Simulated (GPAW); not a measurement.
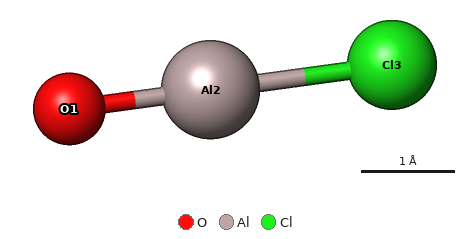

**Figure 1.** The starting structure (ball-and-stick view, seen at an oblique angle; atoms are numbered from 1 in the order of the input). Sticks mark near contacts. Bond lengths as drawn: Al–Cl 2.01 Å and Al–O 1.57 Å.

**AlClO: geometry relaxation (part 1 of 5)**

The run: geometry relaxation of AlClO, SMILES [O]=[Al][Cl]. Method and program: PBE/plane waves, RKS, dispersion D3(0), scalar-relativistic datasets (GPAW 26.7.0).

The run did not end well. The geometry comes from this level: GFN2-xTB.

The input (mol.py):
```python
import numpy as np
from ase import Atoms
from ase.calculators.mixing import SumCalculator
from ase.io import write
from ase.optimize import FIRE
from ase.units import Bohr
from dftd3.ase import DFTD3
from gpaw import GPAW, PW

# Atomic positions
positions_bohr = np.array(
              [[  0.203089,   3.201687,   0.464797],
               [  0.017650,   0.278205,   0.040402],
               [ -0.220758,  -3.479912,  -0.505180]])
atoms = Atoms(["O", "Al", "Cl"], positions=positions_bohr * Bohr)
atoms.center(vacuum=2.0)

# DFT calculator
calc = GPAW(mode={"name": "pw", "ecut": 600},
            xc="PBE",
            occupations={"name": "methfessel-paxton", "width": 0.2},
            maxiter=100,
            txt="-")
atoms.calc = SumCalculator([DFTD3(method="PBE", damping="d3zero"), calc])

opt = FIRE(atoms, trajectory="mol.traj")
converged = opt.run(fmax=0.01, steps=60)
print("Converged:", converged)
print(f"Final energy = {atoms.get_potential_energy():.5f} eV")
print(f"r(Al1-O0): {atoms.get_distance(1, 0):.4f} Ang")
print(f"r(Cl2-Al1) = {atoms.get_distance(2, 1):.4f} Ang")
write("relaxed.xyz", atoms)
```

Launch command:
```bash
OMP_NUM_THREADS=1 python mol.py
```

What the program printed:
```
__  _  _
 | _ |_)|_||  |
 |__||  | ||/\| - 26.7.0

units:  Angstrom and eV
cores:  1
OpenMP: False

Versions:
  Python: 3.12.14
  ASE:    3.29.0
  Numpy:  2.5.5
  Scipy:  1.18.1
  Libxc:  7.0.0

        _gpaw.cpython-312-aarch64-linux-gnu.so

Input parameters:
  mode=PW(ecut=600),
  maxiter=100,
  occupations=Occupations(name='methfessel-paxton', width=0.2),
  xc=XC(name='PBE')

Diagonalizing LCAO Hamiltonian
Converting LCAO to pw mode
      .---------.
     /|         |
    / |         |
   /  |         |
  /   |   O     |
 *    |  Al     |
 |    .---------.
 |   / Cl      /
 |  /         /
 | /         /
 |/         /
 *---------*

Atoms  # Å, Bohr magnetons
|   | symbol |        x |        y |        z |    initial magnetic moments |
|---|--------|----------|----------|----------|-----------------------------|
| 0 |      O | 2.224290 | 5.535750 | 2.513290 | ( 0.0000,  0.0000,  0.0000) |
| 1 |     Al | 2.126160 | 3.988710 | 2.288710 | ( 0.0000,  0.0000,  0.0000) |
| 2 |     Cl | 2.000000 | 2.000000 | 2.000000 | ( 0.0000,  0.0000,  0.0000) |

Unit cell  # Å
| periodic |        x |        y |        z |  lengths |    angles |
|----------|----------|----------|----------|----------|-----------|
|       no | 4.224290 | 0.000000 | 0.000000 | 4.224290 | 90.000000 |
|       no | 0.000000 | 7.535750 | 0.000000 | 7.535750 | 90.000000 |
|       no | 0.000000 | 0.000000 | 4.513290 | 4.513290 | 90.000000 |

Number of symmetries: 1
Symmetry operations  # r_c * U_cc + t_c -> r_c
|   | kind |            matrix            |
|---|------|------------------------------|
| 0 |  E   |  1, 0, 0,  0, 1, 0,  0, 0, 1 |

BZ-sampling:
  Number of BZ points: 1
  Number of IBZ points: 1

  Monkhorst-Pack size: [1, 1, 1]
  Monkhorst-Pack shift: [0, 0, 0]

K-points  # in reciprocal-cell coordinates
|   |                                coordinates |     weight |
|---|--------------------------------------------|------------|
| 0 | (  0.00000000,   0.00000000,   0.00000000) | 1.00000000 |

Plane wave coefficients: 2403
Cutoff: 600.0 eV

Spin-components: 1 (collinear spins)
Bands:           12
Projectors:      15
Spin-degeneracy: 2
Datatype:        float64

  Storage: CPU
  Wave functions: 461_376 bytes (461_376 per core)
  Projectors: 1_038_096 bytes (1_038_096 per core)

Parallelization:
  kpt:    1
  domain: 1
  band:   1

Density:
  Valence electrons: 16.0
  Components: 1
  Grid points: [24 45 27]
  Charge: 0.0  # |e|

Potential:
  Grid points: [24 45 27]

species:
  O:
    name:    Oxygen
    Z:       8.0
    valence: 6
    core:    2
    charge:  0.0  # [|e|]
    file:    O.PBE.gz
    compensation charges:
      type: gauss
      rc: 0.21  # [Å]
      lmax: 2
    cutoffs:
      filter: 1.17  # [Å]
      core: 0.83  # [Å]
    projectors
    | kind |    occ | energy [eV] | rcut [Å] |
    |------|--------|-------------|----------|
    |   2s |  2.000 |     -23.961 |    0.688 |
    |   2p |  4.000 |      -9.029 |    0.598 |
    |    s |        |       3.251 |    0.688 |
    |    p |        |      18.182 |    0.598 |
    |    d |        |       0.000 |    0.619 |

    Using partial waves for O as LCAO basis

  Al:
    name:    Aluminium
    Z:       13.0
    valence: 3
    core:    10
    charge:  0.0  # [|e|]
    file:    Al.PBE.gz
    compensation charges:
      type: gauss
      rc: 0.34  # [Å]
      lmax: 2
    cutoffs:
      filter: 1.91  # [Å]
      core: 2.36  # [Å]
    projectors
    | kind |    occ | energy [eV] | rcut [Å] |
    |------|--------|-------------|----------|
    |   3s |  2.000 |      -7.753 |    1.085 |
    |   3p |  1.000 |      -2.712 |    1.085 |
    |    s |        |      19.459 |    1.085 |
    |    p |        |      24.499 |    1.085 |
    |    d |        |       0.000 |    1.085 |

    Using partial waves for Al as LCAO basis

  Cl:
    name:    Chlorine
    Z:       17.0
    valence: 7
    core:    10
    charge:  0.0  # [|e|]
    file:    Cl.PBE.gz
    compensation charges:
      type: gauss
      rc: 0.25  # [Å]
      lmax: 2
    cutoffs:
      filter: 1.40  # [Å]
      core: 1.49  # [Å]
    projectors
    | kind |    occ | energy [eV] | rcut [Å] |
    |------|--------|-------------|----------|
    |   3s |  2.000 |     -20.689 |    0.794 |
    |   3p |  5.000 |      -8.594 |    0.794 |
    |    s |        |       6.523 |    0.794 |
    |    p |        |      18.617 |    0.794 |
    |    d |        |       0.000 |    0.794 |

    Using partial waves for Cl as LCAO basis

Reference energy: -21199.224962  # eV

eigensolver:
  PPCG
  Converge bands: occupied
  niter=2

density mixing:
  MSR1-Mixer
  Pratt-step length: 0.05
  Maximum mixing coefficient: 0.75
  Old densities: 10
  SVD Regularization: 0.005
  Good broyden scale: 1.0
  Trust region scale: 1.0
  Backstep threshold: 4.0
  History deletion threshold: 6.0
  Fourier metric: weight=20.0, sigma=0.015

occupation numbers:
  Methfessel-Paxton:
    width: 0.2000  # eV
    order: 0

poisson solver:
  ecut: 4800.0  # eV

xc functional:
  name: PBE with 2 nearest neighbor stencil

Initialization done in: 0.410 s

convergence criteria:
- Maximum [total energy] change in last 3 cyles: 0.0005 eV / valence electron
- Maximum integral of absolute [dens]ity change: 0.0001 electrons / valence electron
- Maximum integral of absolute [eigenst]ate change: 4e-08 eV^2 / valence electron
maximum number of iterations: 100

SCF iterations
|iter     |     time |      energy | eigst |  dens |
|---------|----------|-------------|-------|-------|
|iter:   1| 00:00:00 |  -15.925038 | -0.04 |       |
|iter:   2| 00:00:00 |  -14.563978 | -1.41 | -0.67 |
|iter:   3| 00:00:00 |  -11.562669 | -0.57 | -0.71 |
|iter:   4| 00:00:01 |  -11.221891 | -1.08 | -1.06 |
|iter:   5| 00:00:01 |  -11.091079 | -1.71 | -1.24 |
|iter:   6| 00:00:01 |  -11.064032 | -2.34 | -1.65 |
|iter:   7| 00:00:01 |  -11.063237 | -3.87 | -2.26 |
|iter:   8| 00:00:01 |  -11.063309c| -4.70 | -2.82 |
|iter:   9| 00:00:01 |  -11.063261c| -5.50 | -3.07 |
|iter:  10| 00:00:02 |  -11.063261c| -6.95 | -4.03c|
|iter:  11| 00:00:02 |  -11.063261c| -7.44c| -4.45c|

Converged in 11 steps
SCF loop duration: 1.702 s (0.155 s/step)
Energy contributions relative to reference atoms: (reference = -21199.224962)

Energy contributions:
  Kinetic:          31.824313
  Coulomb:         -26.856231
  Zero:              0.202436
  External:          0.000000
  Xc:              -16.233779
  Entropy:          -0.000000
  Spinorbit:         0.000000
  ----------------------------
  Free energy:     -11.063261
  Extrapolated:    -11.063261

dipole moment: (-0.065568, -0.832210, -0.142384)  # |e|*Ang

Fermi level: -2.204
Eigenvalues  # (at kpt = [0.000, 0.000, 0.000])
| band index |      eig [eV] | occ [0-2] |
|------------|---------------|-----------|
|          0 |       -18.406 |     2.000 |
|          1 |       -18.092 |     2.000 |
|          2 |        -8.037 |     2.000 |
|          3 |        -5.834 |     2.000 |
|          4 |        -5.693 |     2.000 |
|          5 |        -4.376 |     2.000 |
|          6 |        -3.121 |     2.000 |
|          7 |        -2.995 |     2.000 |
|          8 |        -1.412 |     0.000 |
|          9 |         2.372 |     0.000 |
|         10 |         3.031 |     0.000 |
|         11 |         3.386 |     0.000 |

Gap: 1.583 eV
Transition (v -> c):
  (s=0, k=0, n=7, [0.00, 0.00, 0.00]) -> (s=0, k=0, n=8, [0.00, 0.00, 0.00])
No difference between direct/indirect transitions
vacuum-level: 3.225  # V

Forces  # eV/Ang
|        x |        y |        z |
|----------|----------|----------|
|  0.22069 |  2.37291 |  0.48223 |  # O    0
| -0.12259 | -1.27488 | -0.25412 |  # Al   1
| -0.10014 | -1.09963 | -0.22782 |  # Cl   2

Force computation time: 0.037  # s
      Step     Time          Energy          fmax
FIRE:    0 00:00:02      -11.070392        2.427245
      .---------.
     /|         |
    / |         |
   /  |         |
  /   |   O     |
 *    |  Al     |
 |    .---------.
 |   / Cl      /
 |  /         /
 | /         /
 |/         /
 *---------*

Atoms  # Å, Bohr magnetons
|   | symbol |        x |        y |        z |    initial magnetic moments |
|---|--------|----------|----------|----------|-----------------------------|
| 0 |      O | 2.226494 | 5.559437 | 2.518106 | ( 0.0000,  0.0000,  0.0000) |
| 1 |     Al | 2.124935 | 3.975966 | 2.286169 | ( 0.0000,  0.0000,  0.0000) |
| 2 |     Cl | 1.999001 | 1.989040 | 1.997727 | ( 0.0000,  0.0000,  0.0000) |

Unit cell  # Å
| periodic |        x |        y |        z |  lengths |    angles |
|----------|----------|----------|----------|----------|-----------|
|       no | 4.224290 | 0.000000 | 0.000000 | 4.224290 | 90.000000 |
|       no | 0.000000 | 7.535750 | 0.000000 | 7.535750 | 90.000000 |
|       no | 0.000000 | 0.000000 | 4.513290 | 4.513290 | 90.000000 |

Initialization done in: 0.128 s

convergence criteria:
- Maximum [total energy] change in last 3 cyles: 0.0005 eV / valence electron
- Maximum integral of absolute [dens]ity change: 0.0001 electrons / valence electron
- Maximum integral of absolute [eigenst]ate change: 4e-08 eV^2 / valence electron
maximum number of iterations: 100

SCF iterations
|iter     |     time |      energy | eigst |  dens |
|---------|----------|-------------|-------|-------|
|iter:   1| 00:00:02 |  -11.133468 | -2.36 |       |
|iter:   2| 00:00:02 |  -11.129152 | -3.91 | -2.09 |
|iter:   3| 00:00:02 |  -11.121281 | -3.54 | -2.15 |
|iter:   4| 00:00:02 |  -11.119030 | -3.51 | -2.26 |
|iter:   5| 00:00:03 |  -11.117719c| -3.94 | -2.51 |
|iter:   6| 00:00:03 |  -11.117666c| -4.83 | -2.82 |
|iter:   7| 00:00:03 |  -11.117661c| -6.11 | -3.34 |
|iter:   8| 00:00:03 |  -11.117660c| -7.14 | -3.81 |
|iter:   9| 00:00:03 |  -11.117660c| -8.06c| -4.34c|

Converged in 9 steps
SCF loop duration: 1.385 s (0.154 s/step)
Energy contributions relative to reference atoms: (reference = -21199.224962)

Energy contributions:
  Kinetic:          28.288461
  Coulomb:         -24.004175
  Zero:              0.201673
  External:          0.000000
  Xc:              -15.603619
  Entropy:          -0.000001
  Spinorbit:         0.000000
  ----------------------------
  Free energy:     -11.117660
  Extrapolated:    -11.117660

dipole moment: (-0.068438, -0.849273, -0.147948)  # |e|*Ang

Fermi level: -2.158
Eigenvalues  # (at kpt = [0.000, 0.000, 0.000])
| band index |      eig [eV] | occ [0-2] |
|------------|---------------|-----------|
|          0 |       -18.365 |     2.000 |
|          1 |       -18.028 |     2.000 |
|          2 |        -8.067 |     2.000 |
|          3 |        -5.850 |     2.000 |
|          4 |        -5.709 |     2.000 |
|          5 |        -4.417 |     2.000 |
|          6 |        -3.006 |     2.000 |
|          7 |        -2.877 |     2.000 |
|          8 |        -1.440 |     0.000 |
|          9 |         2.305 |     0.000 |
|         10 |         2.954 |     0.000 |
|         11 |         3.349 |     0.000 |

Gap: 1.437 eV
Transition (v -> c):
  (s=0, k=0, n=7, [0.00, 0.00, 0.00]) -> (s=0, k=0, n=8, [0.00, 0.00, 0.00])
No difference between direct/indirect transitions
vacuum-level: 3.235  # V

Forces  # eV/Ang
|        x |        y |        z |
|----------|----------|----------|
|  0.11057 |  0.61442 |  0.22895 |  # O    0
| -0.00942 |  0.49678 |  0.00543 |  # Al   1
| -0.10275 | -1.10957 | -0.23422 |  # Cl   2

Force computation time: 0.039  # s
FIRE:    1 00:00:03      -11.124644        1.135074
      .---------.
     /|         |
    / |         |
   /  |         |
  /   |   O     |
 *    |  Al     |
 |    .---------.
 |   / Cl      /
 |  /         /
 | /         /
 |/         /
 *---------*

Atoms  # Å, Bohr magnetons
|   | symbol |        x |        y |        z |    initial magnetic moments |
|---|--------|----------|----------|----------|-----------------------------|
| 0 |      O | 2.229815 | 5.588154 | 2.525208 | ( 0.0000,  0.0000,  0.0000) |
| 1 |     Al | 2.123718 | 3.970523 | 2.283949 | ( 0.0000,  0.0000,  0.0000) |
| 2 |     Cl | 1.996859 | 1.965773 | 1.992849 | ( 0.0000,  0.0000,  0.0000) |

Unit cell  # Å
| periodic |        x |        y |        z |  lengths |    angles |
|----------|----------|----------|----------|----------|-----------|
|       no | 4.224290 | 0.000000 | 0.000000 | 4.224290 | 90.000000 |
|       no | 0.000000 | 7.535750 | 0.000000 | 7.535750 | 90.000000 |
|       no | 0.000000 | 0.000000 | 4.513290 | 4.513290 | 90.000000 |

Initialization done in: 0.123 s

convergence criteria:
- Maximum [total energy] change in last 3 cyles: 0.0005 eV / valence electron
- Maximum integral of absolute [dens]ity change: 0.0001 electrons / valence electron
- Maximum integral of absolute [eigenst]ate change: 4e-08 eV^2 / valence electron
maximum number of iterations: 100

SCF iterations
|iter     |     time |      energy | eigst |  dens |
|---------|----------|-------------|-------|-------|
|iter:   1| 00:00:03 |  -11.153279 | -2.15 |       |
|iter:   2| 00:00:04 |  -11.148695 | -3.91 | -1.97 |
|iter:   3| 00:00:04 |  -11.136296 | -3.19 | -2.01 |
|iter:   4| 00:00:04 |  -11.136069 | -3.15 | -2.22 |
|iter:   5| 00:00:04 |  -11.132676c| -3.52 | -2.21 |
|iter:   6| 00:00:04 |  -11.132515c| -4.30 | -2.63 |
|iter:   7| 00:00:04 |  -11.132510c| -5.92 | -3.31 |
|iter:   8| 00:00:05 |  -11.132509c| -6.88 | -3.72 |
|iter:   9| 00:00:05 |  -11.132508c| -7.98c| -4.25c|

Converged in 9 steps
SCF loop duration: 1.370 s (0.152 s/step)
Energy contributions relative to reference atoms: (reference = -21199.224962)

Energy contributions:
  Kinetic:          24.248526
  Coulomb:         -20.715708
  Zero:              0.202007
  External:          0.000000
  Xc:              -14.867330
  Entropy:          -0.000006
  Spinorbit:         0.000000
  ----------------------------
  Free energy:     -11.132512
  Extrapolated:    -11.132508

dipole moment: (-0.071045, -0.853411, -0.152160)  # |e|*Ang

Fermi level: -2.148
Eigenvalues  # (at kpt = [0.000, 0.000, 0.000])
| band index |      eig [eV] | occ [0-2] |
|------------|---------------|-----------|
|          0 |       -18.283 |     2.000 |
|          1 |       -17.956 |     2.000 |
|          2 |        -8.045 |     2.000 |
|          3 |        -5.789 |     2.000 |
|          4 |        -5.648 |     2.000 |
|          5 |        -4.475 |     2.000 |
|          6 |        -2.928 |     2.000 |
|          7 |        -2.797 |     2.000 |
|          8 |        -1.499 |     0.000 |
|          9 |         2.220 |     0.000 |
|         10 |         2.860 |     0.000 |
|         11 |         3.312 |     0.000 |

Gap: 1.298 eV
Transition (v -> c):
  (s=0, k=0, n=7, [0.00, 0.00, 0.00]) -> (s=0, k=0, n=8, [0.00, 0.00, 0.00])
No difference between direct/indirect transitions
vacuum-level: 3.250  # V
```

Timing: the GPAW run behind this (3 atoms in its input) lasted 74 s of wall time on one thread of Arm Neoverse V1. The host was shared, so the time is rough.
